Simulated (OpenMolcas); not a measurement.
**One shape, several levels: HS (SMILES [SH])**

We compute a comparison of 3 runs (U-r2SCAN/pcseg-0, UB3LYP/pcseg-0, UPBE/pcseg-0) of HS. 

The calculation is run with OpenMolcas 26.06.

1 further run of the same task is left out (set aside as unsound or not needed).

## Step 1: Starting point

HS: 2 atoms, total charge 0, spin state doublet. As SMILES, `[SH]`. The S1–H2 distance was set to 1.995 Å, away from the relaxed value.

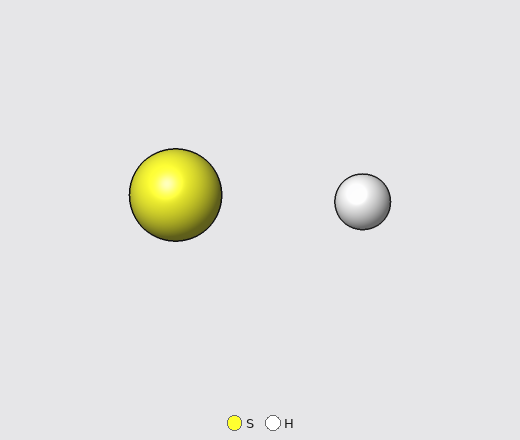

Viewed from a chosen angle; sulfur yellow, hydrogen white.

## Step 2: A single-point energy at U-r2SCAN/pcseg-0 (run 1)

calc.inp

```
* HS Kohn-Sham DFT
&GATEWAY
BasLib = $CurrDir
Coord
2
angstrom
S        1.136061      -0.371353       0.584201
H       -0.568010       0.185670      -0.292090
Basis = pcseg-0
Group = NoSym
&SEWARD
GridInput
Grid=UltraFine
End of Grid
&SCF
UHF
Spin = 2
KSDFT = 2
1.0 MGGA_X_R2SCAN
1.0 MGGA_C_R2SCAN
Thresholds = 1e-10 1e-07 1e-07 1e-05
PrOrbitals = 1 1
```

The basis set pcseg-0 is read from a file made from the Basis Set Exchange's data (not shown).

Launch:

```
export MOLCAS_MEM=1860
pymolcas calc.inp > calc.log
```

Log:

```text
--- Start Module: gateway ---
[...]
--- Stop Module: gateway /rc=_RC_ALL_IS_WELL_ ---
--- Start Module: seward ---
[...]
      Basis functions           15
--- Stop Module: seward /rc=_RC_ALL_IS_WELL_ ---
--- Start Module: scf ---
[...]
       Convergence after  29 Iterations
[...]
::    Total KS-DFT energy                            -398.1679033294
[...]
      Total spin, S                                     0.5264024355
[...]
      Total electronic charge=   17.000000
      Total            charge=   -0.000000
[...]
      Dipole Moment (debye):
      Origin of the operator (angstrom)=    1.0840   -0.3543    0.5574
                   X= -8.3067E-01               Y=  2.7153E-01               Z= -4.2716E-01           Total=  9.7273E-01
      Quadrupole Moment (debye*angstrom):
[...]
--- Stop Module: scf /rc=_RC_ALL_IS_WELL_ ---
[...]
```

It took 6.3 s on 1 thread of Arm Neoverse V2, shared host; peak memory 0.37 GiB.

## Step 3: The energy at UB3LYP/pcseg-0 (run 2)

calc.inp

```
>>> EXPORT MOLCAS_PRINT=2

&GATEWAY
 BasLib=$CurrDir
 Coord
 2
 angstrom
 S        1.136061      -0.371353       0.584201
 H       -0.568010       0.185670      -0.292090
 Basis=pcseg-0
 Group=NoSym

&SEWARD
 GridInput
 Grid=UltraFine
 End of Grid

&SCF
 UHF
 Spin=2
 KSDFT=B3LYP
 Thresholds=1e-10 1e-07 1e-07 1e-05
 PrOrbitals=1 1
```

The basis set pcseg-0 is read from a file made from the Basis Set Exchange's data (not shown).

Launch:

```
export MOLCAS_MEM=1860
pymolcas calc.inp > calc.log
```

Log:

```text
--- Start Module: gateway ---
[...]
--- Stop Module: gateway /rc=_RC_ALL_IS_WELL_ ---
--- Start Module: seward ---
[...]
      Basis functions           15
--- Stop Module: seward /rc=_RC_ALL_IS_WELL_ ---
--- Start Module: scf ---
[...]
       Convergence after  13 Iterations
[...]
::    Total KS-DFT energy                            -398.2239674232
[...]
      Total spin, S                                     0.5180159509
[...]
      Total electronic charge=   17.000000
      Total            charge=   -0.000000
[...]
      Dipole Moment (debye):
      Origin of the operator (angstrom)=    1.0840   -0.3543    0.5574
                   X= -6.3521E-01               Y=  2.0764E-01               Z= -3.2665E-01           Total=  7.4385E-01
      Quadrupole Moment (debye*angstrom):
[...]
--- Stop Module: scf /rc=_RC_ALL_IS_WELL_ ---
[...]
```

It took 3.3 s on 1 thread of Arm Neoverse V2, shared host; peak memory 0.37 GiB.

## Step 4: The energy at UPBE/pcseg-0 (run 3)

calc.input

```
>>> EXPORT MOLCAS_PRINT=2

&GATEWAY
 BasLib=$CurrDir
 Coord
 2
 angstrom
 S        1.136061      -0.371353       0.584201
 H       -0.568010       0.185670      -0.292090
 Basis=pcseg-0
 Group=NoSym

&SEWARD
 GridInput
 Grid=UltraFine
 End of Grid

&SCF
 UHF
 Spin=2
 KSDFT=PBE
 Thresholds=1e-10 1e-07 1e-07 1e-05
 PrOrbitals=1 1
```

The basis set pcseg-0 is read from a file made from the Basis Set Exchange's data (not shown).

Launch:

```
export MOLCAS_MEM=1860
pymolcas calc.input > calc.log
```

Log:

```text
--- Start Module: gateway ---
[...]
--- Stop Module: gateway /rc=_RC_ALL_IS_WELL_ ---
--- Start Module: seward ---
[...]
      Basis functions           15
--- Stop Module: seward /rc=_RC_ALL_IS_WELL_ ---
--- Start Module: scf ---
[...]
       Convergence after  11 Iterations
[...]
::    Total KS-DFT energy                            -398.0332246689
[...]
      Total spin, S                                     0.5080379550
[...]
      Total electronic charge=   17.000000
      Total            charge=   -0.000000
[...]
      Dipole Moment (debye):
      Origin of the operator (angstrom)=    1.0840   -0.3543    0.5574
                   X= -7.1478E-01               Y=  2.3365E-01               Z= -3.6756E-01           Total=  8.3702E-01
      Quadrupole Moment (debye*angstrom):
[...]
--- Stop Module: scf /rc=_RC_ALL_IS_WELL_ ---
[...]
```

Run time: 2.6 s. Hardware: 1 thread of Arm Neoverse V2, shared host; peak memory 0.37 GiB.

## Step 5: All runs side by side

| run | level | energy (Eh) | dipole moment (D) | HOMO energy (eV) | LUMO energy (eV) | wall time |
| --- | --- | --- | --- | --- | --- | --- |
| 1 | U-r2SCAN/pcseg-0 | -398.167903 | 0.97 | -6.10 | -5.26 | 6.3 s |
| 2 | UB3LYP/pcseg-0 | -398.223967 | 0.74 | -6.88 | -4.73 | 3.3 s |
| 3 | UPBE/pcseg-0 | -398.033225 | 0.84 | -5.78 | -5.61 | 2.6 s |

## Step 6: Results

```
                                 quantity          value
                      run 3: total energy  -398.03322 Eh
                     run 3: dipole moment         0.84 D
run 3: HOMO energy (highest over α and β)       -5.78 eV
 run 3: LUMO energy (lowest over α and β)       -5.61 eV
                              run 3: ⟨S²⟩          0.766
```

In words: The dipole moment (its size) runs from 0.74 D (UB3LYP/pcseg-0) to 0.97 D (U-r2SCAN/pcseg-0). Totals of different functionals can't be ranked against each other. All runs together took 12 s, the longest 6.3 s.
